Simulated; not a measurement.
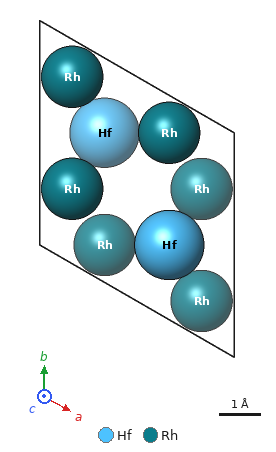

Solid HfRh$_{3}$ (built on the Ni3Sn (D0_19)_194 type) (coarse preliminary run), before the relaxation. The picture is a spheres-only view of the cell of the calculation, seen along the c axis.

Case: Ni3Sn (D0_19) type (P6_3/mmc, No. 194).

These are results of DFT PBE, scalar-relativistic, plane waves, PAW, not measurements.

Input
```yaml
crystal:
  lattice:
    - [5.5777043834, 0.0, 0.0]
    - [-2.7888521917, 4.8304336908, 0.0]
    - [0.0, 0.0, 4.4769683646]
  atoms:
    - { symbol: Hf, position: [0.3333333333, 0.6666666667, 0.25] }
    - { symbol: Hf, position: [0.6666666667, 0.3333333333, 0.75] }
    - { symbol: Rh, position: [0.833, 0.666, 0.25] }
    - { symbol: Rh, position: [0.167, 0.833, 0.75] }
    - { symbol: Rh, position: [0.334, 0.167, 0.25] }
    - { symbol: Rh, position: [0.167, 0.334, 0.75] }
    - { symbol: Rh, position: [0.833, 0.167, 0.25] }
    - { symbol: Rh, position: [0.666, 0.833, 0.75] }
basis:
  ecutwfc: 420
kpoints:
  mp_grid: { grid: [6, 6, 4] }
hamiltonian:
  xc: pbe
scf:
  occupations: { method: gaussian, width: 0.1 }
  lower_state_search: "off"
output:
  forces: true
  stress: true
  eigenvalues: true
relax:
  adjacent_minimum: "off"
  f_tol: 0.04
  max_steps: 70
  cell: { stress_tol: 0.4 }
```

Launched with:
```bash
dft run input.yaml --threads 1 --pin off --max-ram 2560MiB --backend cpu --events-out ev --progress --plain --runs-dir out
```

Question: Predict the outcome.

Answer: After 2 accepted moves (4 points after the start) the energy has fallen by 13.0 meV per atom. The largest force component goes from 0.58 to 0.0089 eV/Å. The pressure goes from 5.44 to −0.05 GPa. The line search rejected the trial step at point 1 of the run. The SCF was repeated once at an unchanged geometry on a basis and grid sized afresh for the cell, which shifted the energy by 0.2 meV per atom at most. The largest moves relative to the cell, 0.032 Å, are those of Rh3, Rh4, Rh5, Rh6, Rh7 and Rh8. Rh6 goes along [−1 −2 0]. Hf stays in place. Cell: a = b 5.578 → 5.640 Å (+1.1 %), c 4.477 → 4.483 Å (+0.1 %). Volume +2.4 %. Near-neighbour distances that change, for instance: Rh3–Rh5 2.783 → 2.870 Å, Hf1–Rh4 2.756 → 2.787 Å, Hf1–Rh3 2.789 → 2.820 Å, Rh3–Rh5 (another image) 2.794 → 2.771 Å. The space group stays P6_3/mmc (No. 194).

The structure at the end:

```
Hf Rh
1.0
     5.64043    0.00000    0.00000
    -2.82022    4.88476    0.00000
     0.00000    0.00000    4.48309
Hf Rh
2 6
Cartesian
  0.0000 3.2565 1.1208
  2.8202 1.6283 3.3623
  2.8202 3.2850 1.1208
  -1.4348 4.0849 3.3623
  1.3854 0.7999 1.1208
  0.0000 1.5997 3.3623
  4.2550 0.7999 1.1208
  1.4348 4.0849 3.3623
```

After the run, drawn alike:

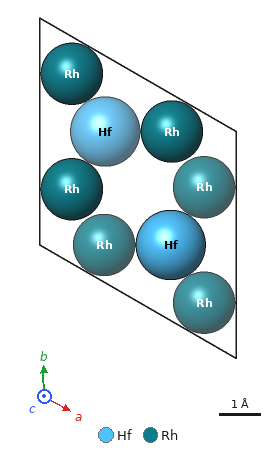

The PBE cell relaxation behind this (8 atoms in its input) took 39 s of wall time on one thread of Intel Xeon 6975P-C (Granite Rapids), with a peak memory of 0.57 GiB. The host was shared, so the time is rough. The program was a development build.
